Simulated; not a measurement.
**Run report: SiH5O, molecular dynamics (part 1 of 3)**

System: SiH5O, multiplicity 2.
Method: UHF/6-31G*.

It belongs to a series of runs on one base structure; here: dynamics from the highest image of the converged band.

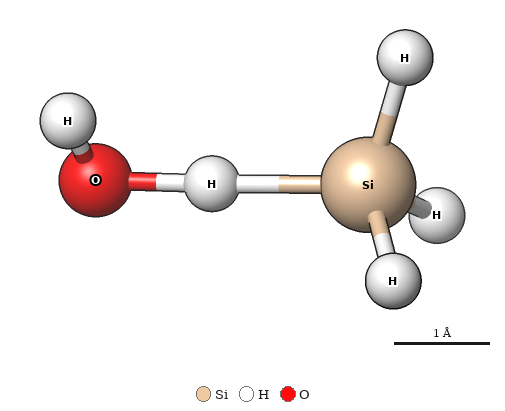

**Figure 1.** The input geometry (ball-and-stick view, seen at a tilt). Bond lengths as drawn: H–O 0.96 to 1.26 Å and H–Si 1.47 to 1.68 Å.

## The input
```yaml
crystal:
  periodic: [false, false, false]
  atoms:
    - { symbol: Si, position_ang: [0.013305, -0.018668, 0.046533] }
    - { symbol: H, position_ang: [0.059385, -0.049055, 1.72511] }
    - { symbol: H, position_ang: [1.400499, 0.051714, -0.443811] }
    - { symbol: H, position_ang: [-0.755361, 1.160384, -0.392593] }
    - { symbol: H, position_ang: [-0.637001, -1.2541, -0.432198] }
    - { symbol: O, position_ang: [0.106384, -0.102692, 2.980736] }
    - { symbol: H, position_ang: [-0.700211, -0.588683, 3.144725] }
magnetization:
  spin_polarized: true
  initial_magnetization: 1
basis:
  gaussian: { orbitals: "6-31G*" }
hamiltonian:
  xc: hf
md:
  timestep: 0.5
  n_steps: 200
  ensemble: nve
  temperature: 300.0
  initial_velocities: maxwell_boltzmann
  seed: 10317
```

Command:
```bash
dft run input.yaml --threads 1 --pin off --max-ram 2048MiB --backend cpu --events-out ev --progress --plain --runs-dir out
```

## What the program printed
```
Engine: dft, aarch64-unknown-linux-gnu
Functional definition: HF
  exchange = exact_x
  correlation = 0
472 factors; integrals over basis functions are off by at most 7.4e-4 eV
mean field evaluation 1: about -9971.9116 eV, gradient 2.3e1 eV
mean field evaluation 2: about -9971.9398 eV, gradient 2.3e1 eV
mean field evaluation 4: about -9974.6822 eV, gradient 2.8e0 eV
mean field evaluation 8: about -9974.8917 eV, gradient 3.2e-1 eV
mean field -9974.89581558 eV, -366.5706599953 hartree, gradient 3.2e-5 eV, S^2 0.793171; 0 other end points of the search recorded, 0 dependent functions left out
the calculation of the forces begins
reference -9974.89581558 eV, -366.5706599953 hartree; 14, 13 occupied and 30, 31 virtual orbitals, 472 factors
md step     0: t =     0.00 fs  T =   300.0 K  F+E_penalty+E_count = -9974.89581558 eV  E_kin = 0.193890 eV  conserved = -9974.70192558 eV  (42 SCF iters)
these checks for a lower state are left out or cut short: starts, cluster_reference, orbital_swaps, neighbouring_geometries, increment
472 factors; integrals over basis functions are off by at most 7.4e-4 eV
mean field evaluation 16: about -9974.8927 eV, gradient 9.7e-3 eV
mean field -9974.89266721 eV, -366.5705442949 hartree, gradient 4.2e-5 eV, S^2 0.792648; 0 other end points of the search recorded, 0 dependent functions left out
the calculation of the forces begins
reference -9974.89266721 eV, -366.5705442949 hartree; 14, 13 occupied and 30, 31 virtual orbitals, 472 factors
md step     1: t =     0.50 fs  T =   295.3 K  F+E_penalty+E_count = -9974.89266721 eV  E_kin = 0.190833 eV  conserved = -9974.70183468 eV  (36 SCF iters)
[... from here on the SCF iterations and repeated set-up lines of each step are left out, up to the last step ...]
md step     2: t =     1.00 fs  T =   283.7 K  F+E_penalty+E_count = -9974.88496115 eV  E_kin = 0.183375 eV  conserved = -9974.70158569 eV  (36 SCF iters)
md step     3: t =     1.50 fs  T =   271.4 K  F+E_penalty+E_count = -9974.87665034 eV  E_kin = 0.175381 eV  conserved = -9974.70126936 eV  (36 SCF iters)
md step     4: t =     2.00 fs  T =   265.9 K  F+E_penalty+E_count = -9974.87279833 eV  E_kin = 0.171820 eV  conserved = -9974.70097790 eV  (37 SCF iters)
md step     5: t =     2.50 fs  T =   274.4 K  F+E_penalty+E_count = -9974.87813436 eV  E_kin = 0.177347 eV  conserved = -9974.70078753 eV  (37 SCF iters)
md step     6: t =     3.00 fs  T =   301.9 K  F+E_penalty+E_count = -9974.89588175 eV  E_kin = 0.195126 eV  conserved = -9974.70075525 eV  (39 SCF iters)
md step     7: t =     3.50 fs  T =   349.7 K  F+E_penalty+E_count = -9974.92692656 eV  E_kin = 0.226002 eV  conserved = -9974.70092452 eV  (58 SCF iters)
md step     8: t =     4.00 fs  T =   414.6 K  F+E_penalty+E_count = -9974.96926366 eV  E_kin = 0.267941 eV  conserved = -9974.70132295 eV  (55 SCF iters)
md step     9: t =     4.50 fs  T =   488.6 K  F+E_penalty+E_count = -9975.01771274 eV  E_kin = 0.315763 eV  conserved = -9974.70194985 eV  (57 SCF iters)
md step    10: t =     5.00 fs  T =   559.0 K  F+E_penalty+E_count = -9975.06404643 eV  E_kin = 0.361294 eV  conserved = -9974.70275220 eV  (56 SCF iters)
md step    11: t =     5.50 fs  T =   610.0 K  F+E_penalty+E_count = -9975.09783143 eV  E_kin = 0.394229 eV  conserved = -9974.70360236 eV  (58 SCF iters)
md step    12: t =     6.00 fs  T =   625.2 K  F+E_penalty+E_count = -9975.10834208 eV  E_kin = 0.404064 eV  conserved = -9974.70427822 eV  (56 SCF iters)
md step    13: t =     6.50 fs  T =   593.2 K  F+E_penalty+E_count = -9975.08788034 eV  E_kin = 0.383416 eV  conserved = -9974.70446452 eV  (55 SCF iters)
md step    14: t =     7.00 fs  T =   514.6 K  F+E_penalty+E_count = -9975.03641098 eV  E_kin = 0.332560 eV  conserved = -9974.70385059 eV  (61 SCF iters)
md step    15: t =     7.50 fs  T =   407.6 K  F+E_penalty+E_count = -9974.96585441 eV  E_kin = 0.263457 eV  conserved = -9974.70239790 eV  (51 SCF iters)
md step    16: t =     8.00 fs  T =   308.6 K  F+E_penalty+E_count = -9974.90006439 eV  E_kin = 0.199444 eV  conserved = -9974.70062015 eV  (49 SCF iters)
md step    17: t =     8.50 fs  T =   258.9 K  F+E_penalty+E_count = -9974.86677698 eV  E_kin = 0.167318 eV  conserved = -9974.69945870 eV  (138 SCF iters)
md step    18: t =     9.00 fs  T =   284.9 K  F+E_penalty+E_count = -9974.88373447 eV  E_kin = 0.184115 eV  conserved = -9974.69961994 eV  (47 SCF iters)
md step    19: t =     9.50 fs  T =   383.0 K  F+E_penalty+E_count = -9974.94847779 eV  E_kin = 0.247510 eV  conserved = -9974.70096755 eV  (47 SCF iters)
md step    20: t =    10.00 fs  T =   522.3 K  F+E_penalty+E_count = -9975.04024003 eV  E_kin = 0.337570 eV  conserved = -9974.70267007 eV  (50 SCF iters)
md step    21: t =    10.50 fs  T =   662.3 K  F+E_penalty+E_count = -9975.13198175 eV  E_kin = 0.428077 eV  conserved = -9974.70390495 eV  (51 SCF iters)
md step    22: t =    11.00 fs  T =   771.2 K  F+E_penalty+E_count = -9975.20276780 eV  E_kin = 0.498420 eV  conserved = -9974.70434790 eV  (61 SCF iters)
md step    23: t =    11.50 fs  T =   834.1 K  F+E_penalty+E_count = -9975.24322950 eV  E_kin = 0.539091 eV  conserved = -9974.70413825 eV  (61 SCF iters)
md step    24: t =    12.00 fs  T =   851.8 K  F+E_penalty+E_count = -9975.25413318 eV  E_kin = 0.550545 eV  conserved = -9974.70358771 eV  (62 SCF iters)
md step    25: t =    12.50 fs  T =   834.2 K  F+E_penalty+E_count = -9975.24206268 eV  E_kin = 0.539114 eV  conserved = -9974.70294829 eV  (62 SCF iters)
md step    26: t =    13.00 fs  T =   794.3 K  F+E_penalty+E_count = -9975.21568783 eV  E_kin = 0.513349 eV  conserved = -9974.70233856 eV  (64 SCF iters)
md step    27: t =    13.50 fs  T =   745.9 K  F+E_penalty+E_count = -9975.18384037 eV  E_kin = 0.482052 eV  conserved = -9974.70178875 eV  (51 SCF iters)
md step    28: t =    14.00 fs  T =   701.7 K  F+E_penalty+E_count = -9975.15482980 eV  E_kin = 0.453508 eV  conserved = -9974.70132179 eV  (52 SCF iters)
md step    29: t =    14.50 fs  T =   672.9 K  F+E_penalty+E_count = -9975.13587865 eV  E_kin = 0.434889 eV  conserved = -9974.70099000 eV  (52 SCF iters)
md step    30: t =    15.00 fs  T =   667.4 K  F+E_penalty+E_count = -9975.13218986 eV  E_kin = 0.431350 eV  conserved = -9974.70083990 eV  (52 SCF iters)
md step    31: t =    15.50 fs  T =   689.0 K  F+E_penalty+E_count = -9975.14618389 eV  E_kin = 0.445326 eV  conserved = -9974.70085786 eV  (50 SCF iters)
md step    32: t =    16.00 fs  T =   737.6 K  F+E_penalty+E_count = -9975.17767425 eV  E_kin = 0.476697 eV  conserved = -9974.70097714 eV  (51 SCF iters)
md step    33: t =    16.50 fs  T =   810.3 K  F+E_penalty+E_count = -9975.22486050 eV  E_kin = 0.523712 eV  conserved = -9974.70114849 eV  (52 SCF iters)
md step    34: t =    17.00 fs  T =   903.2 K  F+E_penalty+E_count = -9975.28512138 eV  E_kin = 0.583729 eV  conserved = -9974.70139232 eV  (52 SCF iters)
md step    35: t =    17.50 fs  T =  1010.4 K  F+E_penalty+E_count = -9975.35480693 eV  E_kin = 0.653026 eV  conserved = -9974.70178068 eV  (52 SCF iters)
md step    36: t =    18.00 fs  T =  1123.1 K  F+E_penalty+E_count = -9975.42823565 eV  E_kin = 0.725863 eV  conserved = -9974.70237289 eV  (51 SCF iters)
md step    37: t =    18.50 fs  T =  1228.1 K  F+E_penalty+E_count = -9975.49685482 eV  E_kin = 0.793705 eV  conserved = -9974.70314993 eV  (56 SCF iters)
md step    38: t =    19.00 fs  T =  1308.4 K  F+E_penalty+E_count = -9975.54958318 eV  E_kin = 0.845607 eV  conserved = -9974.70397587 eV  (52 SCF iters)
md step    39: t =    19.50 fs  T =  1346.7 K  F+E_penalty+E_count = -9975.57496101 eV  E_kin = 0.870369 eV  conserved = -9974.70459214 eV  (52 SCF iters)
md step    40: t =    20.00 fs  T =  1331.4 K  F+E_penalty+E_count = -9975.56514846 eV  E_kin = 0.860483 eV  conserved = -9974.70466567 eV  (54 SCF iters)
md step    41: t =    20.50 fs  T =  1264.0 K  F+E_penalty+E_count = -9975.52087736 eV  E_kin = 0.816939 eV  conserved = -9974.70393820 eV  (53 SCF iters)
md step    42: t =    21.00 fs  T =  1164.4 K  F+E_penalty+E_count = -9975.45501141 eV  E_kin = 0.752551 eV  conserved = -9974.70246059 eV  (51 SCF iters)
md step    43: t =    21.50 fs  T =  1068.5 K  F+E_penalty+E_count = -9975.39129772 eV  E_kin = 0.690544 eV  conserved = -9974.70075381 eV  (51 SCF iters)
md step    44: t =    22.00 fs  T =  1016.0 K  F+E_penalty+E_count = -9975.35625578 eV  E_kin = 0.656618 eV  conserved = -9974.69963749 eV  (51 SCF iters)
md step    45: t =    22.50 fs  T =  1032.5 K  F+E_penalty+E_count = -9975.36698790 eV  E_kin = 0.667283 eV  conserved = -9974.69970488 eV  (52 SCF iters)
md step    46: t =    23.00 fs  T =  1116.5 K  F+E_penalty+E_count = -9975.42246567 eV  E_kin = 0.721586 eV  conserved = -9974.70088012 eV  (49 SCF iters)
md step    47: t =    23.50 fs  T =  1240.9 K  F+E_penalty+E_count = -9975.50452592 eV  E_kin = 0.802019 eV  conserved = -9974.70250708 eV  (51 SCF iters)
md step    48: t =    24.00 fs  T =  1367.2 K  F+E_penalty+E_count = -9975.58744026 eV  E_kin = 0.883598 eV  conserved = -9974.70384263 eV  (50 SCF iters)
md step    49: t =    24.50 fs  T =  1461.7 K  F+E_penalty+E_count = -9975.64914062 eV  E_kin = 0.944675 eV  conserved = -9974.70446609 eV  (54 SCF iters)
md step    50: t =    25.00 fs  T =  1506.5 K  F+E_penalty+E_count = -9975.67802077 eV  E_kin = 0.973664 eV  conserved = -9974.70435672 eV  (53 SCF iters)
md step    51: t =    25.50 fs  T =  1500.9 K  F+E_penalty+E_count = -9975.67380434 eV  E_kin = 0.970059 eV  conserved = -9974.70374512 eV  (55 SCF iters)
md step    52: t =    26.00 fs  T =  1456.7 K  F+E_penalty+E_count = -9975.64440972 eV  E_kin = 0.941483 eV  conserved = -9974.70292637 eV  (50 SCF iters)
md step    53: t =    26.50 fs  T =  1391.6 K  F+E_penalty+E_count = -9975.60153622 eV  E_kin = 0.899395 eV  conserved = -9974.70214100 eV  (49 SCF iters)
md step    54: t =    27.00 fs  T =  1323.4 K  F+E_penalty+E_count = -9975.55686503 eV  E_kin = 0.855331 eV  conserved = -9974.70153363 eV  (51 SCF iters)
md step    55: t =    27.50 fs  T =  1266.4 K  F+E_penalty+E_count = -9975.51964262 eV  E_kin = 0.818483 eV  conserved = -9974.70115938 eV  (74 SCF iters)
md step    56: t =    28.00 fs  T =  1229.5 K  F+E_penalty+E_count = -9975.49565303 eV  E_kin = 0.794647 eV  conserved = -9974.70100612 eV  (76 SCF iters)
md step    57: t =    28.50 fs  T =  1216.6 K  F+E_penalty+E_count = -9975.48728348 eV  E_kin = 0.786266 eV  conserved = -9974.70101750 eV  (74 SCF iters)
md step    58: t =    29.00 fs  T =  1227.3 K  F+E_penalty+E_count = -9975.49434723 eV  E_kin = 0.793235 eV  conserved = -9974.70111225 eV  (51 SCF iters)
md step    59: t =    29.50 fs  T =  1259.7 K  F+E_penalty+E_count = -9975.51533303 eV  E_kin = 0.814123 eV  conserved = -9974.70121042 eV  (51 SCF iters)
md step    60: t =    30.00 fs  T =  1311.1 K  F+E_penalty+E_count = -9975.54863366 eV  E_kin = 0.847360 eV  conserved = -9974.70127385 eV  (51 SCF iters)
md step    61: t =    30.50 fs  T =  1379.8 K  F+E_penalty+E_count = -9975.59311799 eV  E_kin = 0.891773 eV  conserved = -9974.70134476 eV  (53 SCF iters)
md step    62: t =    31.00 fs  T =  1463.6 K  F+E_penalty+E_count = -9975.64747440 eV  E_kin = 0.945928 eV  conserved = -9974.70154595 eV  (53 SCF iters)
md step    63: t =    31.50 fs  T =  1557.2 K  F+E_penalty+E_count = -9975.70840684 eV  E_kin = 1.006404 eV  conserved = -9974.70200297 eV  (51 SCF iters)
md step    64: t =    32.00 fs  T =  1649.6 K  F+E_penalty+E_count = -9975.76886540 eV  E_kin = 1.066138 eV  conserved = -9974.70272722 eV  (52 SCF iters)
md step    65: t =    32.50 fs  T =  1724.4 K  F+E_penalty+E_count = -9975.81801116 eV  E_kin = 1.114454 eV  conserved = -9974.70355706 eV  (50 SCF iters)
md step    66: t =    33.00 fs  T =  1763.2 K  F+E_penalty+E_count = -9975.84375886 eV  E_kin = 1.139551 eV  conserved = -9974.70420820 eV  (76 SCF iters)
md step    67: t =    33.50 fs  T =  1752.7 K  F+E_penalty+E_count = -9975.83714473 eV  E_kin = 1.132761 eV  conserved = -9974.70438417 eV  (79 SCF iters)
md step    68: t =    34.00 fs  T =  1691.0 K  F+E_penalty+E_count = -9975.79679274 eV  E_kin = 1.092900 eV  conserved = -9974.70389241 eV  (190 SCF iters)
md step    69: t =    34.50 fs  T =  1592.0 K  F+E_penalty+E_count = -9975.73164438 eV  E_kin = 1.028890 eV  conserved = -9974.70275487 eV  (89 SCF iters)
md step    70: t =    35.00 fs  T =  1483.8 K  F+E_penalty+E_count = -9975.66026696 eV  E_kin = 0.958971 eV  conserved = -9974.70129584 eV  (69 SCF iters)
md step    71: t =    35.50 fs  T =  1401.1 K  F+E_penalty+E_count = -9975.60561778 eV  E_kin = 0.905521 eV  conserved = -9974.70009691 eV  (121 SCF iters)
md step    72: t =    36.00 fs  T =  1371.6 K  F+E_penalty+E_count = -9975.58620826 eV  E_kin = 0.886486 eV  conserved = -9974.69972182 eV  (90 SCF iters)
md step    73: t =    36.50 fs  T =  1404.1 K  F+E_penalty+E_count = -9975.60779318 eV  E_kin = 0.907446 eV  conserved = -9974.70034697 eV  (92 SCF iters)
md step    74: t =    37.00 fs  T =  1484.2 K  F+E_penalty+E_count = -9975.66083171 eV  E_kin = 0.959208 eV  conserved = -9974.70162416 eV  (120 SCF iters)
md step    75: t =    37.50 fs  T =  1582.3 K  F+E_penalty+E_count = -9975.72558334 eV  E_kin = 1.022655 eV  conserved = -9974.70292849 eV  (87 SCF iters)
md step    76: t =    38.00 fs  T =  1667.4 K  F+E_penalty+E_count = -9975.78138083 eV  E_kin = 1.077636 eV  conserved = -9974.70374475 eV  (79 SCF iters)
md step    77: t =    38.50 fs  T =  1718.4 K  F+E_penalty+E_count = -9975.81449836 eV  E_kin = 1.110603 eV  conserved = -9974.70389544 eV  (86 SCF iters)
md step    78: t =    39.00 fs  T =  1729.2 K  F+E_penalty+E_count = -9975.82113275 eV  E_kin = 1.117605 eV  conserved = -9974.70352784 eV  (85 SCF iters)
md step    79: t =    39.50 fs  T =  1705.9 K  F+E_penalty+E_count = -9975.80548176 eV  E_kin = 1.102528 eV  conserved = -9974.70295403 eV  (94 SCF iters)
md step    80: t =    40.00 fs  T =  1659.9 K  F+E_penalty+E_count = -9975.77522516 eV  E_kin = 1.072772 eV  conserved = -9974.70245274 eV  (82 SCF iters)
md step    81: t =    40.50 fs  T =  1601.8 K  F+E_penalty+E_count = -9975.73736759 eV  E_kin = 1.035232 eV  conserved = -9974.70213543 eV  (86 SCF iters)
md step    82: t =    41.00 fs  T =  1538.8 K  F+E_penalty+E_count = -9975.69647438 eV  E_kin = 0.994528 eV  conserved = -9974.70194662 eV  (86 SCF iters)
md step    83: t =    41.50 fs  T =  1475.5 K  F+E_penalty+E_count = -9975.65537624 eV  E_kin = 0.953608 eV  conserved = -9974.70176830 eV  (90 SCF iters)
md step    84: t =    42.00 fs  T =  1416.2 K  F+E_penalty+E_count = -9975.61685255 eV  E_kin = 0.915319 eV  conserved = -9974.70153388 eV  (90 SCF iters)
md step    85: t =    42.50 fs  T =  1366.9 K  F+E_penalty+E_count = -9975.58466430 eV  E_kin = 0.883424 eV  conserved = -9974.70124043 eV  (91 SCF iters)
md step    86: t =    43.00 fs  T =  1334.5 K  F+E_penalty+E_count = -9975.56343903 eV  E_kin = 0.862481 eV  conserved = -9974.70095832 eV  (92 SCF iters)
md step    87: t =    43.50 fs  T =  1325.8 K  F+E_penalty+E_count = -9975.55762646 eV  E_kin = 0.856860 eV  conserved = -9974.70076654 eV  (91 SCF iters)
md step    88: t =    44.00 fs  T =  1345.4 K  F+E_penalty+E_count = -9975.57023311 eV  E_kin = 0.869502 eV  conserved = -9974.70073127 eV  (90 SCF iters)
md step    89: t =    44.50 fs  T =  1393.9 K  F+E_penalty+E_count = -9975.60176577 eV  E_kin = 0.900876 eV  conserved = -9974.70088995 eV  (89 SCF iters)
md step    90: t =    45.00 fs  T =  1467.4 K  F+E_penalty+E_count = -9975.64965452 eV  E_kin = 0.948411 eV  conserved = -9974.70124390 eV  (93 SCF iters)
md step    91: t =    45.50 fs  T =  1557.4 K  F+E_penalty+E_count = -9975.70829265 eV  E_kin = 1.006539 eV  conserved = -9974.70175326 eV  (96 SCF iters)
md step    92: t =    46.00 fs  T =  1651.6 K  F+E_penalty+E_count = -9975.76974797 eV  E_kin = 1.067406 eV  conserved = -9974.70234239 eV  (91 SCF iters)
md step    93: t =    46.50 fs  T =  1736.2 K  F+E_penalty+E_count = -9975.82503054 eV  E_kin = 1.122110 eV  conserved = -9974.70292097 eV  (94 SCF iters)
md step    94: t =    47.00 fs  T =  1798.2 K  F+E_penalty+E_count = -9975.86556426 eV  E_kin = 1.162152 eV  conserved = -9974.70341220 eV  (89 SCF iters)
md step    95: t =    47.50 fs  T =  1826.8 K  F+E_penalty+E_count = -9975.88442355 eV  E_kin = 1.180662 eV  conserved = -9974.70376167 eV  (87 SCF iters)
md step    96: t =    48.00 fs  T =  1815.5 K  F+E_penalty+E_count = -9975.87723298 eV  E_kin = 1.173335 eV  conserved = -9974.70389789 eV  (86 SCF iters)
md step    97: t =    48.50 fs  T =  1763.2 K  F+E_penalty+E_count = -9975.84326367 eV  E_kin = 1.139573 eV  conserved = -9974.70369092 eV  (87 SCF iters)
md step    98: t =    49.00 fs  T =  1677.6 K  F+E_penalty+E_count = -9975.78723251 eV  E_kin = 1.084222 eV  conserved = -9974.70301095 eV  (87 SCF iters)
md step    99: t =    49.50 fs  T =  1576.7 K  F+E_penalty+E_count = -9975.72089843 eV  E_kin = 1.018991 eV  conserved = -9974.70190780 eV  (89 SCF iters)
md step   100: t =    50.00 fs  T =  1487.2 K  F+E_penalty+E_count = -9975.66193822 eV  E_kin = 0.961194 eV  conserved = -9974.70074373 eV  (88 SCF iters)
md step   101: t =    50.50 fs  T =  1436.4 K  F+E_penalty+E_count = -9975.62838481 eV  E_kin = 0.928319 eV  conserved = -9974.70006624 eV  (86 SCF iters)
md step   102: t =    51.00 fs  T =  1439.6 K  F+E_penalty+E_count = -9975.63065571 eV  E_kin = 0.930432 eV  conserved = -9974.70022401 eV  (82 SCF iters)
md step   103: t =    51.50 fs  T =  1493.7 K  F+E_penalty+E_count = -9975.66645835 eV  E_kin = 0.965351 eV  conserved = -9974.70110779 eV  (85 SCF iters)
md step   104: t =    52.00 fs  T =  1578.2 K  F+E_penalty+E_count = -9975.72226772 eV  E_kin = 1.020008 eV  conserved = -9974.70225980 eV  (85 SCF iters)
md step   105: t =    52.50 fs  T =  1666.0 K  F+E_penalty+E_count = -9975.77995300 eV  E_kin = 1.076731 eV  conserved = -9974.70322198 eV  (87 SCF iters)
md step   106: t =    53.00 fs  T =  1732.9 K  F+E_penalty+E_count = -9975.82374070 eV  E_kin = 1.119995 eV  conserved = -9974.70374526 eV  (93 SCF iters)
md step   107: t =    53.50 fs  T =  1764.3 K  F+E_penalty+E_count = -9975.84409267 eV  E_kin = 1.140256 eV  conserved = -9974.70383673 eV  (89 SCF iters)
md step   108: t =    54.00 fs  T =  1755.4 K  F+E_penalty+E_count = -9975.83810010 eV  E_kin = 1.134499 eV  conserved = -9974.70360151 eV  (93 SCF iters)
md step   109: t =    54.50 fs  T =  1709.8 K  F+E_penalty+E_count = -9975.80819879 eV  E_kin = 1.105054 eV  conserved = -9974.70314475 eV  (87 SCF iters)
```

Timing: the run behind this (7 atoms in its input) took 89 s (wall time) on one thread of Arm Neoverse V2, with a peak memory of 0.094 GiB. The host was shared with other jobs. The program was a development build.
